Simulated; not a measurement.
# Calculations on SnH$_{3}$O$_{3}$Cl$_{2}$

## 1. Relaxation

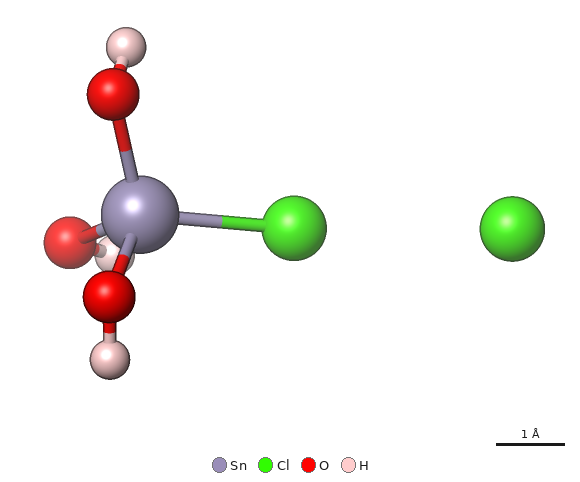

Starting structure of SnH3O3Cl2 (multiplicity 2). A ball-and-stick model, seen face on.

The run was meant to prepare an end point of a later path (reaction) calculation, from a guessed geometry; whether the relaxed structure still is that end point isn't judged here.

These are results of UKS PBE/def2-SVP, not measurements.

The input:
```yaml
crystal:
  periodic: [false, false, false]
  atoms:
    - { symbol: Sn, position_ang: [-0.068925, -0.100208, -0.106932] }
    - { symbol: Cl, position_ang: [-0.21756, -0.370783, 2.27808] }
    - { symbol: O, position_ang: [1.803025, 0.025612, -0.74928] }
    - { symbol: H, position_ang: [2.29486, -0.777139, -0.480119] }
    - { symbol: O, position_ang: [-0.842519, 1.603486, -0.760787] }
    - { symbol: H, position_ang: [-1.814894, 1.585062, -0.634201] }
    - { symbol: O, position_ang: [-1.063129, -1.698427, -0.788013] }
    - { symbol: H, position_ang: [-1.362904, -2.197154, 0.001518] }
    - { symbol: Cl, position_ang: [0.179745, 0.281051, 5.416934] }
magnetization:
  spin_polarized: true
  initial_magnetization: 1
basis:
  gaussian: { orbitals: def2-SVP }
hamiltonian:
  xc: pbe
relax:
  f_tol: 0.03
  max_steps: 50
```

Command:
```bash
dft run input.yaml --threads 4 --pin off --max-ram 5120MiB --backend cpu --events-out ev --progress --plain --runs-dir out
```

**Where does the relaxation end?**

After 26 accepted moves (27 points after the start) the energy has fallen by 0.720 eV. Largest force component: 0.21 eV/Å at the start, 0.022 eV/Å at the end. The line search rejected the trial step at point 18 of the run, counted from 0. The atom that moves furthest after the best rigid fit is Cl9 (2.94 Å). By element the largest moves are Cl 2.94 Å, H 1.14 Å, O 0.97 Å, Sn 0.60 Å. Near-neighbour distances that change, for instance: Sn1–Cl9 5.543 → 2.681 Å, Cl2–Cl9 3.230 → 2.711 Å, Sn1–Cl2 2.405 → 2.516 Å, Sn1–O3 1.983 → 1.995 Å. New bonds form, among them: Sn1–Cl9 (5.54 → 2.68 Å). Among the angles between lasting bonds that change: O3–Sn1–O5 101.9° → 124.9°, O3–Sn1–O7 114.2° → 101.4°, O5–Sn1–O7 112.3° → 100.7°. Among other motions, groups turn about Sn1–O3 by about 110°, Sn1–O7 by about 95°, Sn1–O5 by about 55°.

Final geometry:

```xyz
9

Sn   -0.2000   -0.1523    0.4756
Cl   -0.8335   -1.1318    2.7045
O     1.6270   -0.6924   -0.1162
H     2.2567   -0.3143    0.5326
O    -1.0243    1.6286    0.1441
H    -1.6977    1.4814   -0.5537
O    -1.3494   -1.3147   -0.6817
H    -0.8084   -2.0732   -0.9817
Cl    0.9372    0.9203    2.6538
```

After the run, drawn alike:

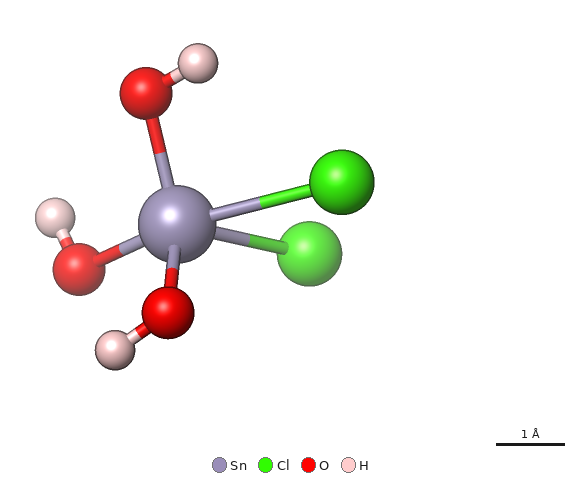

Limits of the set-up: the start holds two separate molecules, 3.2 Å apart at their closest, whose relative position is a soft coordinate and is computed without a dispersion correction.

## 2. Relaxation

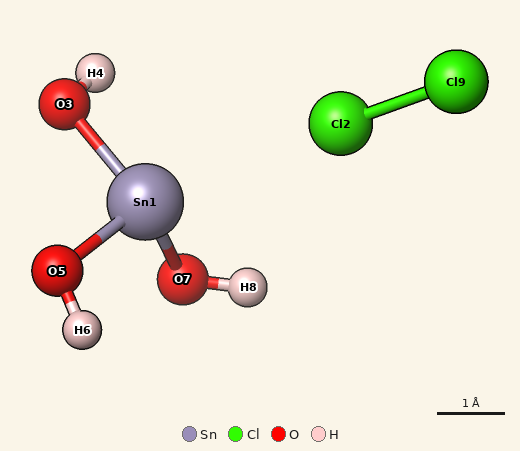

This is the input geometry for a relaxation of SnH3O3Cl2 (multiplicity 2). Style: ball-and-stick. Shown at a tilt.

The run was meant to prepare an end point of a later path (reaction) calculation, from a guessed geometry; whether the relaxed structure still is that end point isn't judged here.

Computed with UKS PBE/def2-SVP.

The input:
```yaml
crystal:
  periodic: [false, false, false]
  atoms:
    - { symbol: Sn, position_ang: [-0.034326, -0.036814, -0.154138] }
    - { symbol: Cl, position_ang: [0.008356, 0.03361, 3.443175] }
    - { symbol: O, position_ang: [1.787882, 0.000415, -1.016965] }
    - { symbol: H, position_ang: [2.240091, -0.848264, -0.831642] }
    - { symbol: O, position_ang: [-0.866697, 1.579691, -1.029666] }
    - { symbol: H, position_ang: [-1.836613, 1.539393, -0.912397] }
    - { symbol: O, position_ang: [-1.005745, -1.709382, -0.792825] }
    - { symbol: H, position_ang: [-1.37249, -2.195826, -0.031275] }
    - { symbol: Cl, position_ang: [-0.012759, -0.011324, 5.502933] }
magnetization:
  spin_polarized: true
  initial_magnetization: 1
basis:
  gaussian: { orbitals: def2-SVP }
hamiltonian:
  xc: pbe
relax:
  f_tol: 0.03
  max_steps: 50
output:
  orbitals: {}
```

Command:
```bash
dft run input.yaml --threads 4 --pin off --max-ram 5120MiB --backend cpu --events-out ev --progress --plain --runs-dir out
```

Q: Predict the outcome.

A: The atom that moves furthest after the best rigid fit is Cl9 (3.37 Å). Largest moves by element: Cl 3.37 Å, H 1.35 Å, O 0.96 Å, Sn 0.40 Å. Among the contacts that change: Sn1–Cl9 5.657 → 2.846 Å, Sn1–Cl2 3.598 → 2.503 Å, Cl2–Cl9 2.060 → 2.706 Å, Sn1–O7 2.037 → 1.993 Å. New bonds form, among them: Sn1–Cl2 (3.60 → 2.50 Å), Sn1–Cl9 (5.66 → 2.85 Å). Bonds break, among them: Cl2–Cl9 (2.06 → 2.71 Å). Among the angles between lasting bonds that change: O3–Sn1–O7 108.2° → 126.5°, O5–Sn1–O7 109.0° → 103.4°, Sn1–O7–H8 110.1° → 106.0°. Among other motions, groups turn about Sn1–O7 by about 50°, Sn1–O3 by about 25°. Over 33 geometry steps the energy falls by 164.4 kJ/mol. Largest force component: 1 eV/Å at the start, 0.012 eV/Å at the end.

Final geometry:

```xyz
9

Sn   -0.1200    0.0333    0.2272
Cl   -0.3676    1.0599    2.4960
O     1.8044   -0.0370   -0.2459
H     2.2353   -0.5380    0.4792
O    -0.8173    1.4624   -0.9653
H    -1.7728    1.3026   -1.1071
O    -1.4470   -1.4374    0.0104
H    -1.2861   -2.0592    0.7521
Cl    0.6789   -1.4351    2.5307
```

The end point in the same view:

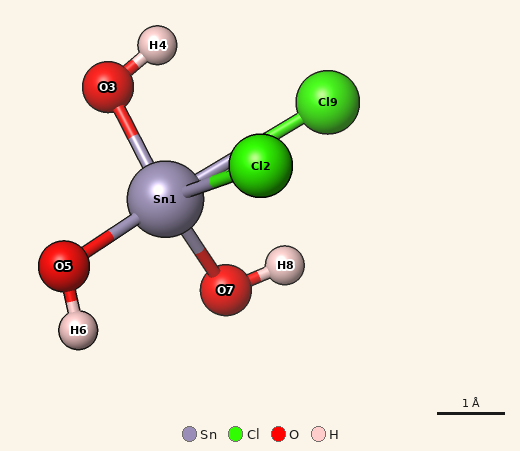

Limits of the set-up: the start holds two separate molecules, 3.6 Å apart at their closest, whose relative position is a soft coordinate and is computed without a dispersion correction.

## 3. Path

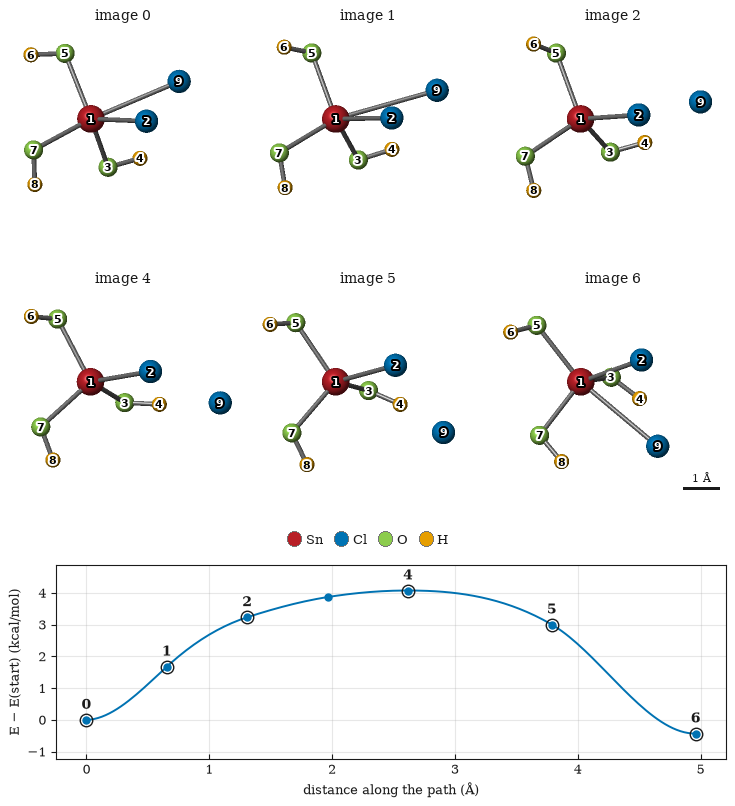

A search for the minimum-energy path of SnH₃O₃Cl₂ (multiplicity 2) by the nudged elastic band. Images are numbered from 0 (start) to 6 (end). Style: ball-and-stick. Shown at a tilt.

Computed with UKS PBE/def2-SVP. Run with 5 movable images; climbing image; force threshold 0.03 eV/Å; iteration limit 60; starting path through a guess of the saddle point.

What happens along the path, and what is the barrier?

Answer. The highest point, image 4, lies 4.08 kcal/mol above the start and 4.51 kcal/mol above the end; the end is at −0.43 kcal/mol relative to the start. No bond forms or breaks between the ends, but on the way Sn1–Cl9 opens (2.68 → 3.65 Å at the highest image). Bond angles that change up to the highest image, for instance: O3–Sn1–O7 101.4° → 116.1°, O3–Sn1–O5 124.9° → 112.2°. The band converged in 33 iterations. The largest component of the band force went from 45 to 0.016 eV/Å. The climbing image converged on the top of the path. Its vibrational analysis gives no imaginary modes over 30i cm⁻¹, so it isn't confirmed as a transition state.

Wall-clock times: PBE/def2-SVP vibrational analysis, 56 s; PBE/def2-SVP relaxation (2 runs, 9 atoms), 66 to 70 s each; PBE/def2-SVP path search (9 atoms), 5.5 min. They ran on 4 threads of Arm Neoverse V2. Each time covers all that its run computed. The hosts were shared, and the program was a development build.
